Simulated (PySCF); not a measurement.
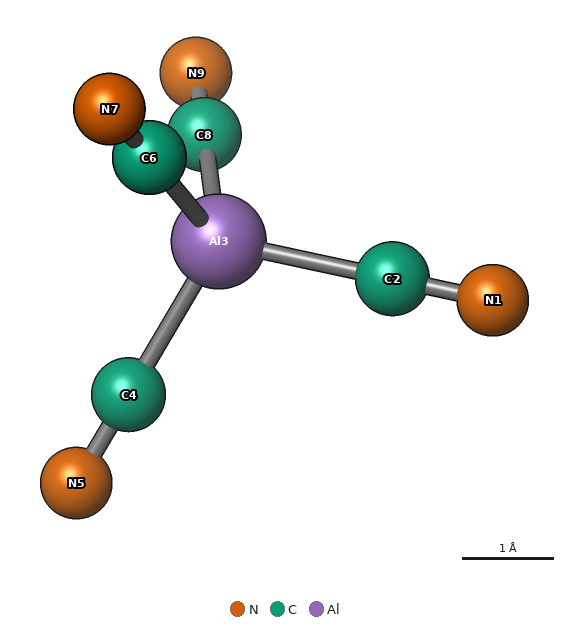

**Figure 1.** The input geometry (ball-and-stick view, seen at a tilt; atoms are numbered from 1 in the order of the input). Sticks mark near contacts.

**Run report: C4AlN4 (charge −1), NMR shielding calculation**

C4AlN4, charge −1, SMILES N#[C][Al-]([C]#N)([C]#N)[C]#N, computed with GIAO PBE0/pcSseg-1 NMR shielding, non-relativistic, gas phase (PySCF 2.14.0).

Some settings of this run were made unusual or wrong on purpose. The geometry comes from this level: GFN2-xTB. Figures and captions count atoms from 1; the log counts them from 0 in places.

The input:
```
{"job": {"kind": "nmr", "xc": "PBE0", "basis": "pcSseg-1", "pop": true, "scf": {"conv": 1e-15, "max_cycle": 91}}, "charge": -1, "multiplicity": 1}
N      0.279309     2.850208    -1.333712
C      0.175982     1.807921    -0.846054
Al     0.000404     0.001965    -0.003521
C     -0.995155    -1.217860    -1.237600
N     -1.569711    -1.923507    -1.949370
C      1.820951    -0.747769     0.349295
N      2.872873    -1.179874     0.553047
C     -0.997178     0.162129     1.722863
N     -1.573914     0.252782     2.719872
```

The first line tells a small driver script what to run in PySCF; the rest is the geometry in Å.

Hardware: 1 CPU thread, shared host.

Run as:
```bash
OMP_NUM_THREADS=1 python <driver script> task.json out
```

What the program printed:
```
final grid: 100696 points
cycle   1  E = -613.3124873275  dE =  6.460e-01  |g| = 6.047e-01  |ddm| = 3.157e+00
cycle   2  E = -612.9476029628  dE =  3.649e-01  |g| = 1.414e+00  |ddm| = 1.320e+00
cycle   3  E = -613.4000038900  dE = -4.524e-01  |g| = 1.587e-01  |ddm| = 8.418e-01
cycle   4  E = -613.4058315194  dE = -5.828e-03  |g| = 2.910e-02  |ddm| = 1.327e-01
cycle   5  E = -613.4060105880  dE = -1.791e-04  |g| = 2.858e-03  |ddm| = 1.907e-02
cycle   6  E = -613.4060126626  dE = -2.075e-06  |g| = 4.842e-04  |ddm| = 3.576e-03
cycle   7  E = -613.4060126461  dE =  1.649e-08  |g| = 5.191e-04  |ddm| = 5.465e-04
cycle   8  E = -613.4060127021  dE = -5.598e-08  |g| = 1.015e-04  |ddm| = 3.064e-04
cycle   9  E = -613.4060127041  dE = -2.055e-09  |g| = 9.359e-06  |ddm| = 5.576e-05
cycle  10  E = -613.4060127042  dE = -1.933e-11  |g| = 8.257e-07  |ddm| = 8.712e-06
cycle  11  E = -613.4060127042  dE = -2.274e-12  |g| = 2.506e-07  |ddm| = 1.262e-06
cycle  12  E = -613.4060127042  dE =  1.023e-12  |g| = 2.699e-07  |ddm| = 2.869e-07
cycle  13  E = -613.4060127042  dE =  4.547e-13  |g| = 2.809e-08  |ddm| = 1.478e-07
cycle  14  E = -613.4060127042  dE = -1.592e-12  |g| = 1.443e-08  |ddm| = 1.150e-08
cycle  15  E = -613.4060127042  dE =  2.728e-12  |g| = 7.885e-09  |ddm| = 5.456e-09
cycle  16  E = -613.4060127042  dE = -1.933e-12  |g| = 1.153e-08  |ddm| = 5.519e-09
cycle  17  E = -613.4060127042  dE = -1.137e-13  |g| = 1.133e-08  |ddm| = 8.903e-09
cycle  18  E = -613.4060127042  dE = -3.411e-13  |g| = 1.186e-08  |ddm| = 1.034e-08
cycle  19  E = -613.4060127042  dE = -3.411e-13  |g| = 6.698e-09  |ddm| = 3.187e-09
cycle  20  E = -613.4060127042  dE =  3.411e-13  |g| = 4.347e-09  |ddm| = 4.487e-09
cycle  21  E = -613.4060127042  dE =  9.095e-13  |g| = 9.109e-09  |ddm| = 4.441e-09
cycle  22  E = -613.4060127042  dE =  2.274e-13  |g| = 4.599e-09  |ddm| = 4.411e-09
cycle  23  E = -613.4060127042  dE = -5.684e-13  |g| = 4.952e-09  |ddm| = 1.691e-09
cycle  24  E = -613.4060127042  dE =  3.411e-13  |g| = 4.763e-09  |ddm| = 7.361e-10
cycle  25  E = -613.4060127042  dE = -3.411e-13  |g| = 4.445e-09  |ddm| = 1.788e-09
cycle  26  E = -613.4060127042  dE = -1.137e-13  |g| = 3.035e-09  |ddm| = 2.100e-09
cycle  27  E = -613.4060127042  dE =  6.821e-13  |g| = 3.902e-09  |ddm| = 2.012e-09
cycle  28  E = -613.4060127042  dE = -6.821e-13  |g| = 4.163e-09  |ddm| = 6.846e-10
cycle  29  E = -613.4060127042  dE = -9.095e-13  |g| = 2.884e-09  |ddm| = 7.897e-10
cycle  30  E = -613.4060127042  dE =  4.547e-13  |g| = 2.822e-09  |ddm| = 1.495e-09
cycle  31  E = -613.4060127042  dE =  2.274e-13  |g| = 2.261e-09  |ddm| = 9.997e-10
cycle  32  E = -613.4060127042  dE =  6.821e-13  |g| = 2.316e-09  |ddm| = 9.003e-10
cycle  33  E = -613.4060127042  dE = -9.095e-13  |g| = 2.717e-09  |ddm| = 6.387e-10
cycle  34  E = -613.4060127042  dE =  2.160e-12  |g| = 2.643e-09  |ddm| = 6.093e-10
cycle  35  E = -613.4060127042  dE = -2.274e-12  |g| = 1.918e-09  |ddm| = 6.158e-10
cycle  36  E = -613.4060127042  dE =  6.821e-13  |g| = 1.142e-09  |ddm| = 8.886e-10
cycle  37  E = -613.4060127042  dE = -5.684e-13  |g| = 1.772e-09  |ddm| = 6.861e-10
cycle  38  E = -613.4060127042  dE =  1.592e-12  |g| = 2.089e-09  |ddm| = 2.632e-10
cycle  39  E = -613.4060127042  dE = -1.251e-12  |g| = 1.818e-09  |ddm| = 4.613e-10
cycle  40  E = -613.4060127042  dE =  1.023e-12  |g| = 1.311e-09  |ddm| = 4.784e-10
cycle  41  E = -613.4060127042  dE =  1.137e-13  |g| = 9.196e-10  |ddm| = 5.083e-10
cycle  42  E = -613.4060127042  dE = -7.958e-13  |g| = 1.134e-09  |ddm| = 4.767e-10
cycle  43  E = -613.4060127042  dE = -3.411e-13  |g| = 1.452e-09  |ddm| = 3.588e-10
cycle  44  E = -613.4060127042  dE = -9.095e-13  |g| = 1.456e-09  |ddm| = 2.224e-10
cycle  45  E = -613.4060127042  dE =  6.821e-13  |g| = 9.844e-10  |ddm| = 3.171e-10
cycle  46  E = -613.4060127042  dE =  1.364e-12  |g| = 5.461e-10  |ddm| = 4.167e-10
cycle  47  E = -613.4060127042  dE = -1.137e-13  |g| = 8.264e-10  |ddm| = 3.511e-10
cycle  48  E = -613.4060127042  dE =  4.547e-13  |g| = 1.055e-09  |ddm| = 2.373e-10
cycle  49  E = -613.4060127042  dE = -1.137e-12  |g| = 1.017e-09  |ddm| = 1.673e-10
cycle  50  E = -613.4060127042  dE =  1.364e-12  |g| = 7.467e-10  |ddm| = 2.119e-10
cycle  51  E = -613.4060127042  dE = -1.251e-12  |g| = 4.421e-10  |ddm| = 2.730e-10
cycle  52  E = -613.4060127042  dE =  1.137e-13  |g| = 5.158e-10  |ddm| = 2.703e-10
cycle  53  E = -613.4060127042  dE = -6.821e-13  |g| = 7.539e-10  |ddm| = 2.008e-10
cycle  54  E = -613.4060127042  dE =  7.958e-13  |g| = 7.789e-10  |ddm| = 9.956e-11
cycle  55  E = -613.4060127042  dE = -3.411e-13  |g| = 5.630e-10  |ddm| = 1.451e-10
cycle  56  E = -613.4060127042  dE =  2.274e-13  |g| = 3.045e-10  |ddm| = 2.053e-10
cycle  57  E = -613.4060127042  dE = -5.684e-13  |g| = 3.545e-10  |ddm| = 1.984e-10
cycle  58  E = -613.4060127042  dE =  6.821e-13  |g| = 5.246e-10  |ddm| = 1.412e-10
cycle  59  E = -613.4060127042  dE =  0.000e+00  |g| = 5.604e-10  |ddm| = 7.747e-11
converged SCF energy = -613.4060127042

GIAO shielding tensors (ppm)
atom      isotropic    diamagn.    paramagn.     s11        s22        s33       span
  0 N      -83.581     339.583    -423.164   -286.045   -285.998    321.300    607.345
  1 C       51.915     258.193    -206.278    -64.494    -64.480    284.718    349.213
  2 Al     515.119     793.935    -278.815    515.021    515.107    515.230      0.208
  3 C       51.930     258.199    -206.269    -64.471    -64.461    284.720    349.192
  4 N      -83.521     339.592    -423.112   -285.943   -285.901    321.282    607.225
  5 C       51.896     258.201    -206.305    -64.524    -64.513    284.726    349.250
  6 N      -83.542     339.597    -423.139   -285.944   -285.898    321.216    607.160
  7 C       51.895     258.201    -206.306    -64.527    -64.512    284.724    349.251
  8 N      -83.582     339.593    -423.176   -286.024   -285.972    321.249    607.272
```

Outcome:

```csv
quantity,value
outcome,converged
total energy,−613.406013 hartree
HOMO,−6.29 eV
LUMO,2.65 eV
"isotropic shielding, N",−83.6 to −83.5 ppm
"isotropic shielding, C",51.9 ppm
"isotropic shielding, Al",515.1 ppm
wall time,42 s
peak memory,0.88 GiB
```

What went wrong:

Some settings of this run were drawn to be unusual or wrong. It converged; results that depend on the unusual settings are not reference values.

Hardware used: one thread of Arm Neoverse V1. The machine was shared with other jobs.
